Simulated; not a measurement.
# States layer by layer in 2H-WSe₂ bilayer, 2H (AA')

The density of states of 2H-WSe₂ bilayer, 2H (AA'), projected onto the atoms of each layer (PBE-D3(BJ), 18 × 18 k-points in the plane). Symbols along the top name the layers, the dashed line is the valence edge. The brightest or darkest 1 % of values share one colour.

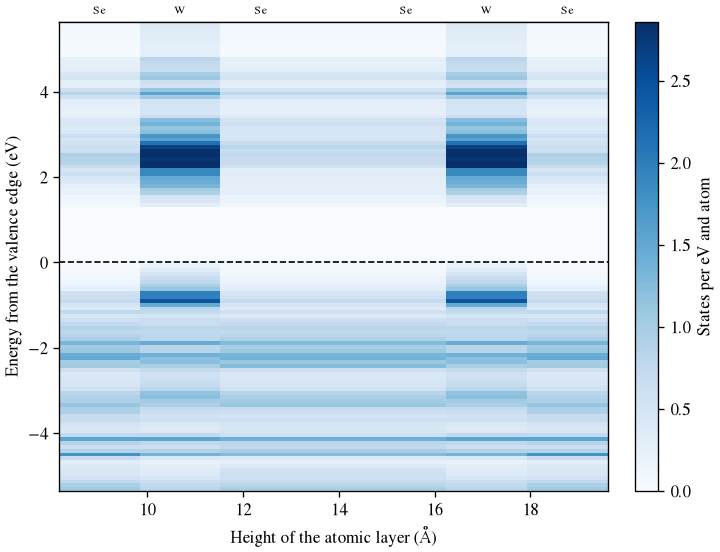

On this mesh of k-points the gap is 1.28 eV, and no layer has states in it. In the top 1 eV of the valence band the W layers at 10.7 and 17.1 Å have the most states per atom (1.05 per eV), in the lowest 1 eV of the conduction band the W layers at 10.7 and 17.1 Å (1.18). Spin–orbit coupling is left out.

Unless a measurement is named, the values are calculated.

Run time: 25 s on 4 threads of Intel Xeon at 2.70GHz, shared host (SCF, bands and DOS, PBE-D3(BJ), WSe2, 6 atoms, k-mesh 18×18×1, cutoff 420 eV).
